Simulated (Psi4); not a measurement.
**Run report: CH₄AlClO (charge +1), single-point calculation**

The run: single-point calculation of CH₄AlClO, charge +1, multiplicity 2. Method and program: CCSD/6-31G*, UHF (Psi4 1.11).

The run did not end well. The geometry is that of the parent species in another charge or spin state. The geometry comes from this level: PBE0-D4/def2-TZVP.

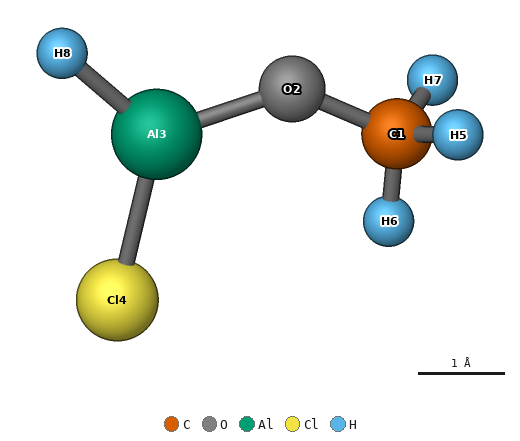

**Figure 1.** The structure (ball-and-stick view, seen at a tilt; atoms are numbered from 1 in the order of the input). Sticks mark near contacts.

### Input (ch4alclo.dat)
```
memory 2200 MB

molecule {
  1 2
  C      0.132200     1.250600     0.263000
  O      0.645300     0.052000    -0.246000
  Al     0.103400    -1.519700    -0.426600
  Cl    -1.829000    -2.007800     0.224400
  H      0.118400     2.012400    -0.522500
  H     -0.886500     1.136200     0.650000
  H      0.770200     1.612600     1.075000
  H      1.038000    -2.593300    -1.072900
  units angstrom
  symmetry c1
}

set {
  basis           6-31G*
  reference       uhf
  puream          true
  e_convergence   1e-09
  d_convergence   1e-08
  scf_type        pk
  num_frozen_docc 12
  maxiter         100
}

e, wfn = energy("ccsd", return_wfn=True)
```

Hardware: 1 thread of AMD EPYC (Zen 3), 128 GiB of memory available, shared host.

Launch command:
```bash
psi4 -n 1 ch4alclo.dat ch4alclo.out
```

### What the program printed
```
Psi4 1.11 release

   => Loading Basis Set <=

    Name: 6-31G*
    Role: ORBITAL
    Keyword: BASIS

         ---------------------------------------------------------
                                   SCF
                              UHF Reference
                        1 Threads,   2098 MiB Core
         ---------------------------------------------------------

  ==> Geometry <==

    Molecular point group: c1
    Full point group: C1

    Geometry (in Angstrom), charge = 1, multiplicity = 2:

       Center              X                  Y                   Z               Mass
    ------------   -----------------  -----------------  -----------------  -----------------
         C            0.645221115826     2.242235164081     0.308877892942    12.000000000000
         O            1.158321115826     1.043635164081    -0.200122107058    15.994914619570
         AL           0.616421115826    -0.528064835919    -0.380722107058    26.981538530000
         CL          -1.315978884174    -1.016164835919     0.270277892942    34.968852682000
         H            0.631421115826     3.004035164081    -0.476622107058     1.007825032230
         H           -0.373478884174     2.127835164081     0.695877892942     1.007825032230
         H            1.283221115826     2.604235164081     1.120877892942     1.007825032230
         H            1.551021115826    -1.601664835919    -1.027022107058     1.007825032230

  Running in c1 symmetry.

  Rotational constants: A =      0.30895  B =      0.08236  C =      0.06583 [cm^-1]
  Rotational constants: A =   9262.11632  B =   2469.22418  C =   1973.56601 [MHz]
  Nuclear repulsion =  196.040773346777712

  Charge       = 1
  Multiplicity = 2
  Electrons    = 47
  Nalpha       = 24
  Nbeta        = 23

  ==> Algorithm <==

  SCF Algorithm Type is PK.
  DIIS enabled.
  MOM disabled.
  Fractional occupation disabled.
  Guess Type is SAD.
  Energy threshold   = 1.00e-09
  Density threshold  = 1.00e-08
  Integral threshold = 1.00e-12

  ==> Primary Basis <==

  Basis Set: 6-31G*
    Blend: 6-31G*
    Number of shells: 36
    Number of basis functions: 72
    Number of Cartesian functions: 76
    Spherical Harmonics?: true
    Max angular momentum: 2

  ==> Integral Setup <==

  Using in-core PK algorithm.
   Calculation information:
      Number of atoms:                   8
      Number of AO shells:              36
      Number of primitives:            100
      Number of atomic orbitals:        76
      Number of basis functions:        72

      Integral cutoff                 1.00e-12
      Number of threads:                 1

  Performing in-core PK
  Using 6909012 doubles for integral storage.
  We computed 193302 shell quartets total.
  Whereas there are 222111 unique shell quartets.

  ==> DiskJK: Disk-Based J/K Matrices <==

    J tasked:                  Yes
    K tasked:                  Yes
    wK tasked:                  No
    Memory [MiB]:             1573
    Schwarz Cutoff:          1E-12

  Minimum eigenvalue in the overlap matrix is 1.3657905634E-02.
  Reciprocal condition number of the overlap matrix is 2.9104642180E-03.
    Using symmetric orthogonalization.

  ==> Pre-Iterations <==

  SCF Guess: Superposition of Atomic Densities via on-the-fly atomic UHF (no occupation information).

   -------------------------
    Irrep   Nso     Nmo
   -------------------------
     A         72      72
   -------------------------
    Total      72      72
   -------------------------

  ==> Iterations <==

                        Total Energy        Delta E     RMS |[F,P]|

   @UHF iter SAD:  -815.55676571089134   -8.15557e+02   0.00000e+00
   @UHF iter   1:  -816.00511534772318   -4.48350e-01   6.26873e-03 ADIIS/DIIS
   @UHF iter   2:  -816.08636272667832   -8.12474e-02   4.40725e-03 ADIIS/DIIS
   @UHF iter   3:  -816.12713704360829   -4.07743e-02   7.86189e-04 ADIIS/DIIS
   @UHF iter   4:  -816.13094933619641   -3.81229e-03   2.77747e-04 ADIIS/DIIS
   @UHF iter   5:  -816.13200503280939   -1.05570e-03   2.00523e-04 ADIIS/DIIS
   @UHF iter   6:  -816.13274835332811   -7.43321e-04   1.51076e-04 ADIIS/DIIS
   @UHF iter   7:  -816.13349077478097   -7.42421e-04   1.54184e-04 ADIIS/DIIS
   @UHF iter   8:  -816.13332867524855    1.62100e-04   1.51996e-04 ADIIS/DIIS
   @UHF iter   9:  -816.13150613179437    1.82254e-03   1.36591e-04 ADIIS/DIIS
[... 81 lines of further cycles ...]
   @UHF iter  91:  -816.13285247736724   -1.70686e-03   1.67637e-04 ADIIS/DIIS
   @UHF iter  92:  -816.12939586833454    3.45661e-03   2.56019e-04 ADIIS/DIIS
   @UHF iter  93:  -816.13021985432465   -8.23986e-04   2.07993e-04 ADIIS/DIIS
   @UHF iter  94:  -816.13015538951004    6.44648e-05   2.11434e-04 ADIIS/DIIS
   @UHF iter  95:  -816.12953113886670    6.24251e-04   2.49872e-04 ADIIS/DIIS
   @UHF iter  96:  -816.12951845242844    1.26864e-05   2.58267e-04 ADIIS/DIIS
   @UHF iter  97:  -816.12992193102264   -4.03479e-04   2.31073e-04 ADIIS/DIIS
   @UHF iter  98:  -816.12968060899254    2.41322e-04   2.45466e-04 ADIIS/DIIS
   @UHF iter  99:  -816.12926049876853    4.20110e-04   2.85755e-04 ADIIS/DIIS
   @UHF iter 100:  -816.13002083066112   -7.60332e-04   2.36799e-04 ADIIS/DIIS

PsiException: Could not converge SCF iterations in 100 iterations.

  Failed to converge.

psi4.driver.p4util.exceptions.SCFConvergenceError: Could not converge SCF iterations in 100 iterations.

Printing out the relevant lines from the Psithon --> Python processed input file:
    core.set_global_option("E_CONVERGENCE", 1e-09)
    core.set_global_option("D_CONVERGENCE", 1e-08)
    core.set_global_option("SCF_TYPE", "pk")
    core.set_global_option("NUM_FROZEN_DOCC", 12)
    core.set_global_option("MAXITER", 100)
--> e, wfn = energy("ccsd", return_wfn=True)

!-------------------------------------------------------!
!                                                       !
!  Could not converge SCF iterations in 100 iterations. !
!                                                       !
!-------------------------------------------------------!

    Psi4 run time: 0:00:04.53
```

### Outcome

| quantity | value |
| --- | --- |
| outcome | not converged |
| wall time | 6 s |
| peak memory | 0.23 GiB |

### Diagnosis

The run did not converge: “Could not converge SCF iterations in 100 iterations.” Its last values are not results.
